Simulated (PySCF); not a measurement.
# MP2/ccECP-aug-cc-pVDZ (core potential) run of C2H3AlF2 (SMILES F/C=[C](\F)[AlH2])

What is the vertical singlet–triplet gap of C2H3AlF2 at MP2/ccECP-aug-cc-pVDZ (core potential)? The job is set up through a Python script.

The results are computed with PySCF 2.14.0.

### 1 The system as given

C2H3AlF2 has 8 atoms, charge 0, and is taken as a singlet. As SMILES, `F/C=[C](\F)[AlH2]`. The shape is that of a PBE0-D4/def2-TZVP optimisation.

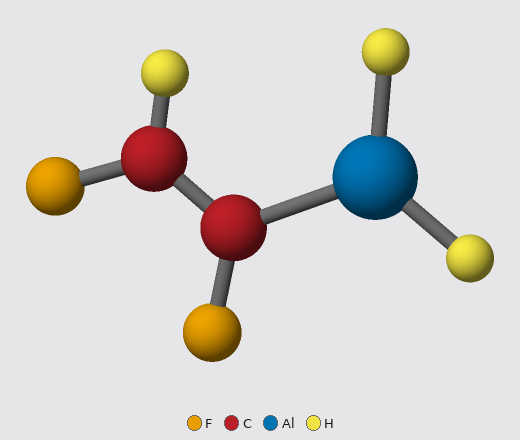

Viewed from a chosen angle; fluorine amber, carbon red, aluminium blue, hydrogen yellow.

### 2 The energy at MP2/ccECP-aug-cc-pVDZ (core potential)

File job.py:

```python
from pyscf import gto, mp

mol = gto.Mole()
mol.atom = '''
F        1.088600       0.513900       2.296300
C        0.446900       0.568000       1.135400
C        0.323400      -0.469100       0.305100
F        0.885200      -1.642500       0.668900
Al      -0.643600      -0.264900      -1.373600
H        0.024100       1.541200       0.913900
H       -0.796800      -1.483700      -2.365800
H       -1.235600       1.179700      -1.636200
'''
mol.basis = 'ccecp-aug-cc-pvdz'
mol.charge = 0
mol.ecp = {'F': 'ccecp', 'C': 'ccecp', 'Al': 'ccecp', 'H': 'ccecp'}
mol.max_memory = 1860
mol.verbose = 3
mol.build()

mf = mol.RHF()
mf.conv_tol = 1e-10
mf.kernel()
if not mf.converged:
    mf = mf.newton().run(mf.mo_coeff, mf.mo_occ)

pt = mp.MP2(mf).run()
energy = pt.e_tot
print('E(%s) = %.9f' % ('MP2', energy))
```

Command:

```
$ OMP_NUM_THREADS=1 python job.py
```

Standard output:

```text
converged SCF energy = -62.6553138051713
E(RMP2) = -63.3767802610465  E_corr = -0.721466455875286
E(SCS-RMP2) = -63.366638164085  E_corr = -0.711324358913748
E(MP2) = -63.376780261
```

It took 16 s on 1 thread of Intel Xeon Platinum 8375C at 2.90GHz (Ice Lake), shared host; peak memory 0.6 GiB.

### 3 The triplet, same level

File run.py:

```python
from pyscf import gto, scf, mp

molecule = gto.Mole()
molecule.atom = '''
F      1.088600     0.513900     2.296300
C      0.446900     0.568000     1.135400
C      0.323400    -0.469100     0.305100
F      0.885200    -1.642500     0.668900
Al    -0.643600    -0.264900    -1.373600
H      0.024100     1.541200     0.913900
H     -0.796800    -1.483700    -2.365800
H     -1.235600     1.179700    -1.636200
'''
molecule.ecp = 'ccecp'
molecule.max_memory = 1860
molecule.charge = 0
molecule.basis = 'ccecp-aug-cc-pvdz'
molecule.verbose = 3
molecule.spin = 2
molecule.build()

myscf = scf.UHF(molecule)
myscf.conv_tol = 1e-10
myscf.kernel()
if not myscf.converged:
    myscf = myscf.newton().run(myscf.mo_coeff, myscf.mo_occ)

pt = mp.MP2(myscf).run()
e_tot = pt.e_tot
print('E(%s) = %.9f' % ('MP2', e_tot))
```

Command:

```
$ OMP_NUM_THREADS=1 python run.py
```

Standard output:

```text
WARN: HOMO -0.0224171714523007 >= LUMO -0.280933023672764

converged SCF energy = -62.5341838881957  <S^2> = 2.0201066  2S+1 = 3.0133746
E(UMP2) = -63.2194246093528  E_corr = -0.685240721157104
E(SCS-UMP2) = -63.207321532278  E_corr = -0.673137644082382
E(MP2) = -63.219424609
```

Wall time 96 s (1 thread of Intel Xeon Platinum 8375C at 2.90GHz (Ice Lake), shared host); peak memory 0.81 GiB.

### 4 Outcome

Level: MP2/ccECP-aug-cc-pVDZ (core potential).

| quantity | value |
| --- | --- |
| singlet: total energy | -63.37678 Eh |
| singlet: dipole moment (Hartree–Fock density) | 2.47 D |
| singlet: HOMO energy (Hartree–Fock orbitals) | -10.47 eV |
| singlet: LUMO energy (Hartree–Fock orbitals) | 0.71 eV |
| singlet: HOMO–LUMO gap (Hartree–Fock orbitals) | 11.18 eV |
| singlet: correlation energy | -721.5 mEh |
| triplet: total energy | -63.21942 Eh |
| triplet: dipole moment (Hartree–Fock density) | 1.73 D |
| triplet: HOMO energy (Hartree–Fock orbitals) (highest over α and β) | -6.81 eV |
| triplet: LUMO energy (Hartree–Fock orbitals) (lowest over α and β) | -0.39 eV |
| triplet: correlation energy | -685.2 mEh |
| triplet: ⟨S²⟩ of the reference determinant | 2.020 |
| vertical energy of the triplet above the singlet | 4.282 eV |

What this shows: At this shape the triplet lies 4.28 eV (99 kcal/mol) above the singlet.
